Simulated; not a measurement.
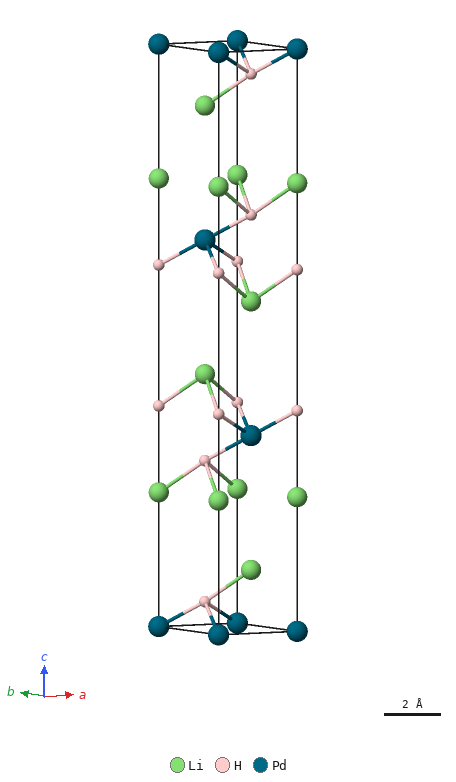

**Figure 1.** The structure (ball-and-stick view of the cell 3 times as large as that of the calculation, set on its symmetry axes, seen at an oblique angle). An atom can appear more than once, as a periodic image.

# Single-point calculation, with input and output: Li2PdH2

- system: Li2PdH2 (R-3m, 5 atoms in the cell)
- method: DFT, PBE, plane waves, PAW, no spin polarisation

The structure was made by swapping elements on the sites of another compound; it need not be a known phase.

### Input file
```yaml
crystal:
  lattice:
    - [1.4817395306, 0.8554827169, 7.0867939483]
    - [-1.4817395306, 0.8554827169, 7.0867939483]
    - [0.0, -1.7109654338, 7.0867939483]
  atoms:
    - { symbol: Li, position: [0.2305280036, 0.2305280036, 0.2305280036] }
    - { symbol: Li, position: [0.7694719964, 0.7694719964, 0.7694719964] }
    - { symbol: H, position: [0.3789665045, 0.3789665045, 0.3789665045] }
    - { symbol: H, position: [0.6210334955, 0.6210334955, 0.6210334955] }
    - { symbol: Pd, position: [0.0, 0.0, 0.0] }
basis:
  ecutwfc: 420
kpoints:
  mp_grid: { grid: [12, 12, 12] }
hamiltonian:
  xc: pbe
scf:
  occupations: { method: tetrahedron }
output:
  forces: true
  eigenvalues: true
  stress: true
accuracy: low
```

Run on 1 thread of Arm Neoverse V1, 24 GiB of memory available, shared host.

Launched with:
```bash
dft run input.yaml --threads 1 --pin off --max-ram 2560MiB --backend cpu --events-out ev --progress --plain --runs-dir out
```

### Log
```
Warning: output.forces, output.stress, relax.cell or npt_langevin: where a Kohn–Sham band that disperses or a degenerate level is filled in part under the method tetrahedron, the forces or the stress that this run publishes need not agree with its energy (scf.occupations.method in the input reference, under Limitations); prefer a smearing scheme for the forces or the stress
basis.fft_grid_basis auto: the FFT boxes are laid along the combinations [[1, 0, -1], [0, 1, -1], [0, 0, 1]] of the cell's own vectors, 2.963, 2.963 and 7.290 Å long. The dense box has 20×20×50 points. Along the cell's own vectors, as sized, it would have 50×50×50, 6.25 times as many. Of the 12 symmetry operations that the crystal satisfies within crystal.symmetry.tolerance (time reversal apart; of a slab, those that keep its plane) the dense box along the cell's own vectors carries 12, and the one as laid loses 8 of those. basis.fft_grid_basis: typed keeps the cell's own vectors: state it where this run's energies or levels are differenced outside the engine with another run's, or held beside a run that keeps those vectors.
Engine: dft, aarch64-unknown-linux-gnu
Pseudopotentials: kind: paw
Pseudopotential: Li, paw, valence charge 3, recommended cutoff 420 eV (normal), Li.paw
Pseudopotential: H, paw, valence charge 1, recommended cutoff 420 eV (normal), H.paw
Pseudopotential: Pd, paw, valence charge 18, recommended cutoff 420 eV (normal), Pd.paw
Functional definition: PBE
  parameter kappa = 0.804
  parameter beta = 0.06672455060314922
  exchange = pbe_x(kappa = kappa, mu = beta*pi^2/3)
  correlation = pbe_c(beta = beta)
Crystal: 5 atoms, lattice volume = 53.899 Å³
Basis set: ecut = 420 eV, 1013 PW (Γ), FFT grids on a1−a3, a2−a3, a3, exchange–correlation on 40×40×100 points (8 copies of the dense FFT grid, shifted against one another)
Bands: 18, of which v1, the nominal top of the filled ones, is band 13 counted from 1 (12 counted from 0)
Symmetry: 12 space group operations
Space group: R-3m (ITA 166), of the structure as read, at distance tolerance 3.8e-5 Å
k-points: 189 of 1728
Non-local potential: Li, projectors of the file, l = 0: 3, l = 1: 2, l = 2: 1
Non-local potential: H, projectors of the file, l = 0: 2, l = 1: 1
Non-local potential: Pd, projectors of the file, l = 0: 2, l = 1: 2, l = 2: 2, l = 3: 1
PAW form: soft (Blöchl's): semilocal exchange-correlation on the pseudo side does not see the compensation charge
PAW one-centre angular grid: Li, 110 points (default); XC on 64 Gauss nodes
PAW one-centre angular grid: H, 110 points (default); XC on 64 Gauss nodes
PAW one-centre angular grid: Pd, 590 points (default); XC on 64 Gauss nodes
Initial density: superposition of atomic densities (neutral atoms: chi_scale 0, normalization atom), corrected by the library's trained network
Initial wavefunctions: pseudopotential atomic-orbital guess
Functional: x = pbe(κ = 0.804, μ = 0.2195149727645171), c = pbe(β = 0.06672455060314922)
SCF iter   1: F=—  HF=-7415.046845 eV  |F-HF|=—  |Δ(HF+E_count)|=         —  Δρ=5.87e-3  dr2=2.85e-2  ethr=1.77e-3  ⟨swp⟩=5.1  Hψ=15228  notcnv=0
preconditioner: auto → none  [metal: no gap  n_scr=4 (ndim 8)  ℏωp=18.9 eV  f_vac=0.000  sad-step TF]
SCF iter   2: F=—  HF=-7415.046043 eV  |F-HF|=—  |Δ(HF+E_count)|=   8.02e-4  Δρ=2.84e-3  dr2=6.16e-3  ethr=1.10e-4  ⟨swp⟩=1.9  Hψ=5374  notcnv=0  defer=42
SCF iter   3: F=—  HF=-7415.046625 eV  |F-HF|=—  |Δ(HF+E_count)|=   5.82e-4  Δρ=9.53e-4  dr2=2.48e-3  ethr=2.37e-5  ⟨swp⟩=2.2  Hψ=5544  notcnv=0  defer=90
SCF iter   4: F=—  HF=-7415.045749 eV  |F-HF|=—  |Δ(HF+E_count)|=   8.76e-4  Δρ=5.44e-4  dr2=1.29e-4  ethr=9.55e-6  ⟨swp⟩=2.0  Hψ=4103  notcnv=0  defer=90
SCF iter   5: F=—  HF=-7415.045757 eV  |F-HF|=—  |Δ(HF+E_count)|=   8.06e-6  Δρ=1.09e-4  dr2=1.05e-5  ethr=4.95e-7  ⟨swp⟩=2.0  Hψ=5249  notcnv=0  defer=90
SCF iter   6: F=—  HF=-7415.045749 eV  |F-HF|=—  |Δ(HF+E_count)|=   7.35e-6  Δρ=2.76e-5  dr2=5.39e-7  ethr=4.03e-8  ⟨swp⟩=2.0  Hψ=4107  notcnv=0  defer=90
SCF iter   7: F=-7415.045746 eV  HF=-7415.045746 eV  |F-HF|=3.06e-9  |Δ(HF+E_count)|=   3.54e-6  Δρ=3.24e-6  dr2=9.64e-9  ethr=3.85e-10  ⟨swp⟩=4.8  Hψ=11459  notcnv=0
SCF 1 converged in 7 iterations: F = -7415.045746 eV  dr2 = 9.64e-9
  greatest PAW one-centre occupation: 1.000 electrons in one spin orbital (limit 2), on the Li atom at site 1 (counted from 0), in its partial waves of l = 0
SCF converged after 7 iterations
Stability not checked: this state was not tested for a lower state beside it, because cold or Methfessel-Paxton smearing, or corrected tetrahedra, fill the levels in a way that the test cannot read (fill_not_monotonic; see scf.lower_state_search)
Free energy (F): -7415.045746 eV
Harris-Foulkes:  -7415.045746 eV  (|F-HF|=3.06e-9)
Internal energy: -7415.045746 eV  (E = F + TS)
E sigma→0 (E₀):  -7415.045746 eV
Fermi energy:    7.167103 eV
--- Per-component energies (eV) ---
  E_band       = -527.335958
  E_kinetic    = 584.194630
  E_local      = -4618.670110  (includes V_loc(G=0)·N_el)
  E_nonlocal   = 153.994246
  E_hartree    = 1986.112185
  E_xc         = -207.992807
  E_vxc        = -262.493752  (∫ρ·V_xc dr)
  E_paw        = -3793.746953  (= ΣΔE_a)
  E_vpaw       = -356.588852  (= ΣTr[D̂ρ^β])
  E_aug_tail   = -0.001757  (compensation charges beyond the density's cutoff)
  E_ewald      = -1518.935180
  E_smearing   = -0.000000  (= −TS)
  E_closure    = -0.000000  (closes the sum)
  Σ components = -7415.045746   (vs F -7415.045746, Δ=0.00e0)
--- Forces (eV/Å), atoms counted from 1 ---
  atom   1  Li    -0.00000000     0.00000000     0.02314123
  atom   2  Li     0.00000000    -0.00000000    -0.02314123
  atom   3  H     -0.00000000     0.00000000     0.01279955
  atom   4  H      0.00000000    -0.00000000    -0.01279955
  atom   5  Pd     0.00000000     0.00000000     0.00000000
  max |Σ_I F_I| component: 2.31e-18 eV/Å
--- Stress (GPa, compression-positive) ---
        0.201040      -0.000000      -0.000000
       -0.000000       0.201040      -0.000000
       -0.000000      -0.000000      -0.281696
  P = ⅓ Tr σ = 0.0401 GPa (0.401 kbar)
--- Band table (eV; the first three rows and the last of 189) ---
  k-point 0: bands = ["-77.7238", "-43.5086", "-43.3888", "-43.3888", "-39.1927", "-39.1866", "-2.2346", "1.5209", "2.7822", "3.6004", "3.6004", "4.7540", "4.7540", "5.2241", "11.4936", "14.6186", "16.1238", "18.5207"]
  k-point 1: bands = ["-77.7229", "-43.5072", "-43.3989", "-43.3913", "-39.1913", "-39.1855", "-2.0706", "1.3829", "2.8564", "3.5772", "3.7097", "4.7249", "4.8679", "5.3482", "11.6087", "14.5935", "16.0634", "17.6230"]
  k-point 2: bands = ["-77.7204", "-43.5035", "-43.4263", "-43.3980", "-39.1877", "-39.1826", "-1.6018", "1.0726", "3.0415", "3.4689", "4.0181", "4.6500", "5.1970", "5.7474", "11.9285", "14.3389", "15.2612", "16.4100"]
  k-point 188: bands = ["-77.7238", "-43.5086", "-43.3888", "-43.3888", "-39.1919", "-39.1874", "-2.2232", "1.3608", "2.9483", "3.6003", "3.6003", "4.7541", "4.7541", "5.3678", "10.6680", "14.9418", "17.7569", "19.5657"]
```

### Results in brief

| quantity | value |
| --- | --- |
| outcome | converged |
| space group (tolerance 0.01 Å) | R-3m (166) |
| electrons treated | 26 |
| free energy | −7415.0457 eV |
| Fermi energy | 7.167 eV |
| gap on the k-point mesh | none (metallic) |
| pressure | 0.04 GPa |
| largest force (length of the vector) | 0.023 eV/Å |
| wall time | 8.7 s |
| peak memory | 0.4 GiB |

### Notes

Settings chosen away from the usual ones: scf.occupations.width removed; scf.occupations.method set to tetrahedron (from gaussian); accuracy set to low. These settings are looser than, or depart from, a standard set-up, so the numbers are not reference values for this system. Warnings of the run: forces and stress from tetrahedron occupations may miss the slope of the energy. The input asks for low accuracy.
